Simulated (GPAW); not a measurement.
# Ag chain with one Zn atom in line: one junction, four ways to compute it

The conductance of an Ag chain with one Zn atom in line at zero bias, for electrons of each energy, on one geometry (GPAW), by PBE and DZP basis; PBE and SZP basis; PBE and SZ basis; LDA and DZP basis. SZ, SZP and DZP are atomic-orbital bases of growing size. The atoms stand where they were built, without relaxation. Both spins are treated alike.

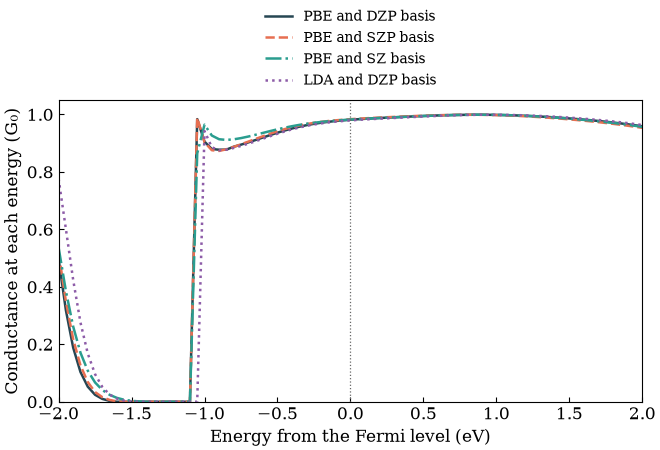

| run | conductance at the Fermi level (G₀ = 2e²/h) |
| --- | --- |
| PBE and DZP basis | 0.982 |
| PBE and SZP basis | 0.983 |
| PBE and SZ basis | 0.982 |
| LDA and DZP basis | 0.979 |

At the Fermi level the conductances lie within 1 % of each other. The largest difference from the first one anywhere in the window is 0.98 G₀. Peaks and dips narrower than the step between energies can be missed or misdrawn.

Wall times in the study that this comes from, which may hold more runs than are used here (GPAW, transmission, ZnAg12, 13 atoms, k-mesh 1×1×3, transverse mesh 1×1), all on 1 thread of Arm Neoverse V2, shared host:

| level | basis | wall time |
| --- | --- | --- |
| PBE, LCAO | dzp | 67 s |
| PBE, LCAO | szp(dzp) | 41 s |
| PBE, LCAO | sz(dzp) | 34 s |
| LDA, LCAO | dzp | 60 s |
